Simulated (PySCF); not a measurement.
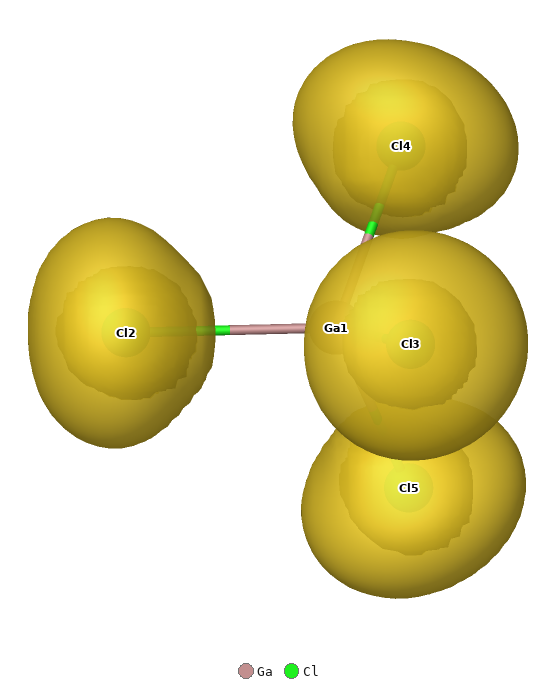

*Cl4Ga (charge −1). Isosurface of the ELF at 0.8 (yellow), seen at a tilt. Core shells and regions of very low density are left out.*

Geometry: PBE0-D3(BJ)/def2-SVP.

The calculation used CAM-B3LYP/def2-SVPD, SCF density, gas phase in PySCF.

```json
{"atom": "Ga", "x (Å)": "-0.0040", "y (Å)": "0.0004", "z (Å)": "0.0043"}
{"atom": "Cl", "x (Å)": "-0.0079", "y (Å)": "-0.0241", "z (Å)": "2.2108"}
{"atom": "Cl", "x (Å)": "2.0764", "y (Å)": "0.0091", "z (Å)": "-0.7203"}
{"atom": "Cl", "x (Å)": "-1.0369", "y (Å)": "1.8091", "z (Å)": "-0.7256"}
{"atom": "Cl", "x (Å)": "-1.0276", "y (Å)": "-1.7945", "z (Å)": "-0.7692"}
```

### Identify the bonds, lone pairs and shells in this picture.

At this value the surface marks out four regions wrapped around Cl (the valence shell of each).

Values along some short contacts:
Ga–Cl (2.20 Å): the ELF peaks at about 0.85 in the valence shell of Cl, 0.8 Å from its nucleus, and is about 0.55 at the midpoint.

The TDDFT CAM-B3LYP/def2-SVPD run behind this (5 atoms in its input) took 28 s on one thread (processor not recorded).
